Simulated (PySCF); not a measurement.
## Electronic structure of C₇H₆O₂ in real space

The calculation's input:

```
{"job": {"kind": "nmr", "xc": "PBE0", "basis": "pcSseg-1"}, "charge": 0, "multiplicity": 1}
C      3.119226     0.401972     0.226750
C      1.735535     0.013045     0.078871
C      0.596241    -0.334821    -0.050253
C     -0.798965    -0.717582    -0.188652
C     -1.647982     0.339884    -0.831300
C     -2.572149     0.710506     0.043825
O     -2.500570     0.035232     1.238311
C     -1.468990    -0.845387     1.185569
O     -1.184695    -1.575194     2.085028
H      3.684819     0.118722    -0.660598
H      3.190481     1.480222     0.366446
H      3.548202    -0.096734     1.095068
H     -0.853005    -1.679950    -0.711409
H     -1.492064     0.721770    -1.819165
H     -3.360498     1.436304    -0.022854
```

Launched as:

```sh
OMP_NUM_THREADS=1 python probes_run.py task.json out
```

Geometry: GFN2-xTB.

The calculation used PBE0/pcSseg-1, SCF density, gas phase, non-relativistic (PySCF).

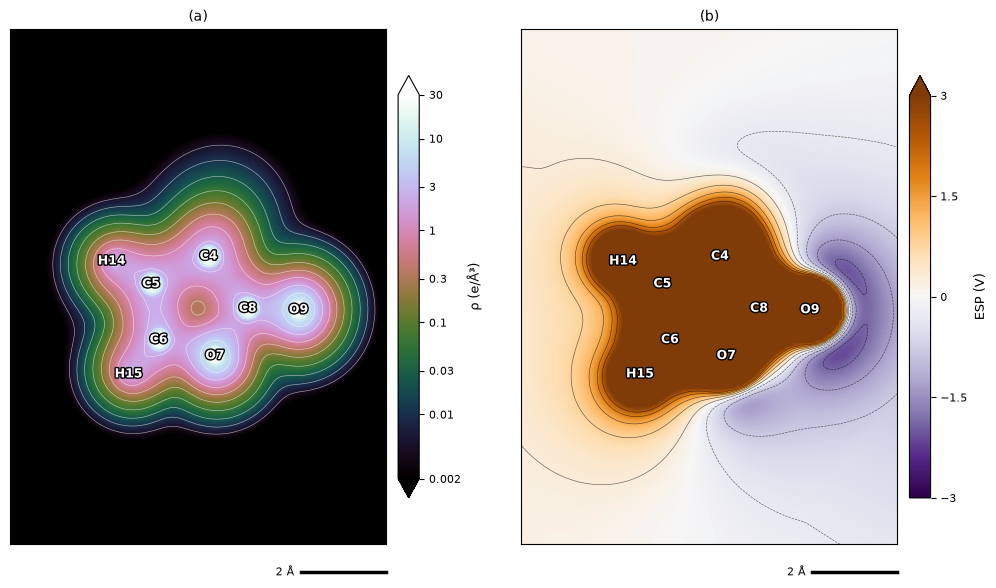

Figure 1. (a) electron density; (b) molecular electrostatic potential on the plane of atoms C4, C8 and O7.

**What does the map show?**

- The section cuts through C, O and H sites.
- C–O (1.19 Å): ρ at the midpoint is about 3.4 e/Å³.
- C–H (1.07 Å): ρ is about 2.1 e/Å³ halfway.
- C–C (1.33 Å): ρ is about 2.3 e/Å³ halfway.
- C–O (1.36 Å): ρ at the midpoint is about 2.4 e/Å³, with its minimum of 2 e/Å³ about 0.5 Å from C.
- In this plane, outside the dense part of the molecule, the potential is most negative (−2.1 V) near O9.

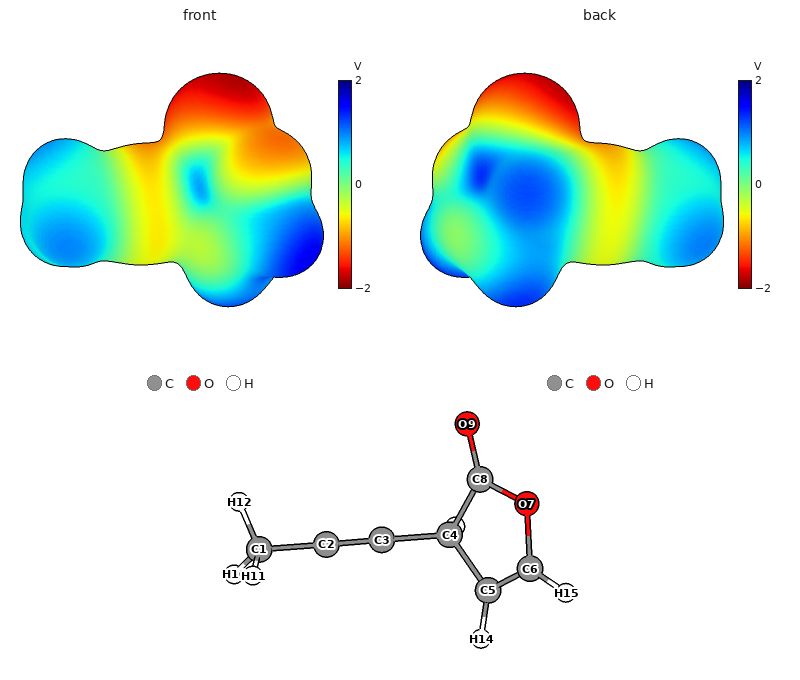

Figure 2. The molecular electrostatic potential painted on the density surface at 0.002 e/bohr³, seen from the front and from behind; red is negative and blue positive. The bare structure is drawn below in the same view.

**Which sites attract a positive test charge, and which a negative one?**

A positive charge is drawn to the negative regions and a negative charge to the positive ones. The most negative region (about −1.8 V) lies over O9, the most positive (about +1.5 V) over H15. O9 is a likely acceptor of a hydrogen bond.

**How polar is the molecule by this calculation?**

Its dipole moment is 3.92 D.

Cost: a run of the PBE0/pcSseg-1 NMR shielding calculation behind this (15 atoms in its input) took 32 s (wall time) on one thread of Arm Neoverse V1, with a peak memory of 0.82 GiB. The host was shared with other jobs.
